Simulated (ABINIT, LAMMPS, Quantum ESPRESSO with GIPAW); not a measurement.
# What 17O NMR sees in a model amorphous boron-doped silica

The model is an amorphous boron-doped silica of 43 atoms, Si11B4O28, relaxed by DFT.

```xyz
43
Lattice="7.8584 -0.3279 0.2157 -0.3359 8.6561 -0.6048 0.2260 -0.6139 8.7260" Properties=species:S:1:pos:R:3 pbc="T T T"
Si    1.2373    6.4898    4.0292
Si    5.1418    6.3408    1.4555
Si    3.6751    0.3707    6.7842
Si    6.5489    0.6151    7.7329
Si    6.1278    2.8326    3.9893
Si    5.6185    6.1480    7.2396
Si    2.0978    2.0833    2.8705
Si    1.1370    0.9362    5.5450
Si    7.8293    2.8111    1.3500
Si    0.4530    6.1436    1.0135
Si    4.5337    0.2610    3.7615
B     3.2697    5.8141    5.7498
B     3.9450    4.1152    2.9230
B     2.2020    6.6816    7.6190
B     7.1905    4.5338    5.7592
O     6.8305    2.0759    0.2965
O     1.2363    6.3847    2.4202
O     2.3949    1.3607    6.5257
O     7.5852    0.8647    6.5055
O     2.7996    7.8840    7.2304
O     7.0140    3.2440    2.6959
O     0.5324    4.5681    0.5378
O     4.6177    5.9765    5.9448
O     0.9510    8.0157    4.5308
O     1.1822    1.8723    4.2098
O     1.1129    2.0283    1.5571
O     3.3087    0.9783    2.9215
O     6.8262    5.0858    6.9732
O     4.6545    7.6158    2.3232
O     6.7643    6.2780    1.4416
O     2.6882    3.5989    2.7409
O     5.8306    1.2376    3.9109
O     4.4469    5.0139    2.0381
O     4.1027   -0.1544    5.2829
O     1.1714    7.2011   -0.0112
O     2.4173    5.5776    6.8257
O     6.7701    3.2696    5.4228
O     0.0732    5.5608    4.6415
O     4.7019    3.6214    3.9576
O     6.2082    7.6579    7.3662
O     5.0013    1.0858    7.4264
O     2.7235    5.9463    4.4971
O     4.6213    6.4451   -0.0914
```

Atoms are numbered through the whole cell, in this order.

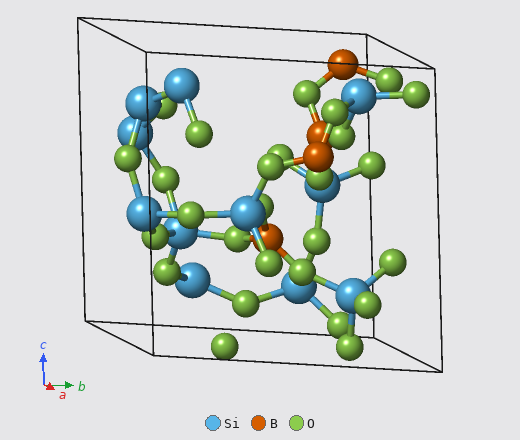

The relaxed model (silicon blue, boron orange, oxygen green). Bonds to atoms that aren't drawn are left out.

| atom | surroundings | mean bond (Å) | bridge angle (°) |
| --- | --- | --- | --- |
| O16 | bridging Si-O-Si | 1.626 | 160 |
| O17 | bridging Si-O-Si | 1.620 | 151 |
| O18 | bridging Si-O-Si | 1.645 | 122 |
| O19 | bridging Si-O-Si | 1.620 | 152 |
| O20 | bridging B-O-Si | 1.521 | 156 |
| O21 | bridging Si-O-Si | 1.627 | 150 |
| O22 | bridging Si-O-Si | 1.647 | 135 |
| O23 | bridging B-O-Si | 1.509 | 136 |
| O24 | bridging Si-O-Si | 1.634 | 174 |
| O25 | bridging Si-O-Si | 1.634 | 139 |
| O26 | bridging Si-O-Si | 1.645 | 127 |
| O27 | bridging Si-O-Si | 1.645 | 149 |
| O28 | bridging B-O-Si | 1.506 | 127 |
| O29 | bridging Si-O-Si | 1.614 | 178 |
| O30 | bridging Si-O-Si | 1.626 | 164 |
| O31 | bridging B-O-Si | 1.501 | 132 |
| O32 | bridging Si-O-Si | 1.627 | 138 |
| O33 | bridging B-O-Si | 1.482 | 161 |
| O34 | bridging Si-O-Si | 1.641 | 147 |
| O35 | bridging B-O-Si | 1.501 | 144 |
| O36 | bridging B-O-B | 1.385 | 114 |
| O37 | bridging B-O-Si | 1.502 | 126 |
| O38 | bridging B-O-Si | 1.485 | 160 |
| O39 | bridging B-O-Si | 1.502 | 132 |
| O40 | bridging Si-O-Si | 1.628 | 155 |
| O41 | bridging Si-O-Si | 1.642 | 135 |
| O42 | bridging B-O-Si | 1.512 | 130 |
| O43 | bridging Si-O-Si | 1.630 | 132 |

Q: Estimate the NMR parameters of these atoms (PBE; GIPAW shieldings, PAW field gradients).

Reference lines, from the same functional and files: 17O: δ = (262.7 − σ) / 1.179, zero at liquid water, fitted to 6 measured sites in Al2O3, Li2SO4·H2O, MgO and SiO2, with a scatter of 5.2 ppm (standard error over the points kept). Those crystals were relaxed in atoms and cell by pw.x. The σ that goes into the line is σ_iso plus the shape term of a spherical sample, 7.0 ppm here. No line is used for 11B: fewer than four measured compounds were at hand.

σ_iso holds no macroscopic shape term. C_Q is for 17O.

| atom | σ_iso (ppm) | δ_iso (ppm) | C_Q (MHz) | η_Q |
| --- | --- | --- | --- | --- |
| O16 | 225.2 | 25.8 | -5.95 | 0.06 |
| O17 | 214.8 | 34.6 | -5.62 | 0.14 |
| O18 | 194.4 | 51.9 | -4.86 | 0.54 |
| O19 | 207.6 | 40.7 | -5.82 | 0.15 |
| O20 | 173.0 | 70.1 | -6.25 | 0.29 |
| O21 | 202.1 | 45.4 | -5.37 | 0.04 |
| O22 | 207.2 | 41.1 | -5.70 | 0.20 |
| O23 | 164.3 | 77.5 | -5.33 | 0.30 |
| O24 | 204.7 | 43.2 | -5.94 | 0.10 |
| O25 | 199.7 | 47.4 | -5.21 | 0.22 |
| O26 | 201.3 | 46.1 | -5.26 | 0.43 |
| O27 | 206.6 | 41.6 | -5.75 | 0.14 |
| O28 | 186.8 | 58.4 | -5.37 | 0.87 |
| O29 | 224.5 | 26.4 | -6.02 | 0.03 |
| O30 | 210.1 | 38.6 | -5.82 | 0.01 |
| O31 | 166.7 | 75.5 | -5.13 | 0.64 |
| O32 | 203.6 | 44.2 | -5.08 | 0.30 |
| O33 | 188.0 | 57.3 | -6.01 | 0.50 |
| O34 | 183.2 | 61.4 | -5.85 | 0.20 |
| O35 | 188.9 | 56.6 | -5.81 | 0.30 |
| O36 | 130.1 | 106.5 | -4.66 | 0.47 |
| O37 | 169.0 | 73.4 | -5.16 | 0.66 |
| O38 | 176.2 | 67.4 | -5.89 | 0.61 |
| O39 | 166.9 | 75.3 | -4.97 | 0.76 |
| O40 | 205.6 | 42.4 | -5.61 | 0.22 |
| O41 | 212.2 | 36.9 | -5.49 | 0.30 |
| O42 | 158.0 | 82.8 | -5.24 | 0.58 |
| O43 | 204.8 | 43.1 | -4.92 | 0.44 |

A cell this small, quenched at 100 K/ps, samples local units but gives no reliable shares of them. In tests on quartz and corundum these datasets gave field gradients at O and Al 7 to 9 % below those of a second PAW code. The response used a single k-point, (¼, ¼, ¼). In tests on three oxide cells of about 25 atoms that left errors of 1 to 3.5 ppm on Si and Al, under 1 ppm on B, Li and H and 5 to 12 ppm on O (r.m.s., against a shifted 2×2×2 mesh); other nuclei were not tested. Spans missed by up to 10 ppm on Si and Al and by tens of ppm on O, so none are given for anions. The reference line of 17O has a scatter of 5.2 ppm. gipaw.x counted a few levels as not converged, no more than the empty bands of the run.

Source: calculation with ABINIT and Quantum ESPRESSO with GIPAW.

Measured cost of this study's runs, whether or not they are used above (PBE, Si11B4O28, 43 atoms), on shared hosts:

| program | run | k-mesh | cutoff | hardware | wall time |
| --- | --- | --- | --- | --- | --- |
| Quantum ESPRESSO's pw.x | SCF | 1×1×1 | 50 Ry | 8 MPI ranks of Arm Neoverse N1 | 2.8 min |
| Quantum ESPRESSO's gipaw.x | NMR shieldings | 1×1×1 | 50 Ry | 8 MPI ranks of Arm Neoverse N1 | 20 min |

Each time is that of one step. Some steps read the files of earlier runs, which need not all be listed here.

[Logs are printed without paths, hosts, clocks, repeated set-up lines and the standing remarks that a program may print on its own settings, such as how far it seeks lower states.]

[Hosts, paths, dates, database ids (printed as entryN), source tags and the programs' standing remarks are cut or masked in the printed files.]

[Where a shifted k mesh is named, it is that of the shielding runs; field gradients and relaxations by the unnamed code can have run on the unshifted mesh.]

[This study's Quantum ESPRESSO runs used a patched development version (8.0dev).]
